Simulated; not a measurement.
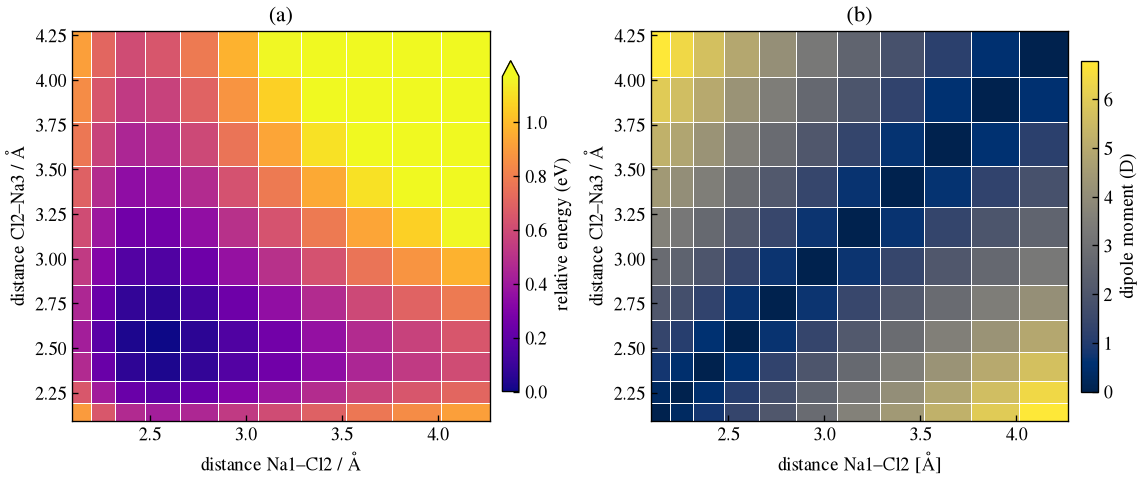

The system Na + ClNa, spin multiplicity 2. The first coordinate is: distance Na1–Cl2; the second: distance Cl2–Na3. Nothing is relaxed (the angle Na1–Cl2–Na3 is fixed at 180 degrees). The grid has 11 × 11 points; 66 points were computed and 55 follow by symmetry. All energies are given in eV relative to the lowest grid point. The D4 coefficients can switch as the alkali atoms part, which puts small steps into the map. Theory: UKS PBE-D4/def2-SVPD.

Panel (a) is the energy; panel (b) is the computed dipole moment, in D.

The picture shows one coloured cell a grid point, one colour for all values above the top of the scale.

How does the dipole moment vary over the map, and what is it at the lowest grid point?

Leaving out the highest fifth of the energies, it runs from 0.0 D at distance Na1–Cl2 = 2.144 Å, distance Cl2–Na3 = 2.144 Å to 6.8 D at distance Na1–Cl2 = 2.144 Å, distance Cl2–Na3 = 4.144 Å. At the lowest grid point, distance Na1–Cl2 = 2.562 Å, distance Cl2–Na3 = 2.562 Å, it is 0.0 D.

Time and hardware: the run behind this (3 atoms in its input) took 12 min of wall time on one thread of Arm Neoverse V2. The command was `dft run input.yaml --threads 1 --pin off --max-ram 2560MiB --backend cpu --events-out ev --progress --plain --runs-dir out`. The host was shared, so the time is rough. The program was a development build.
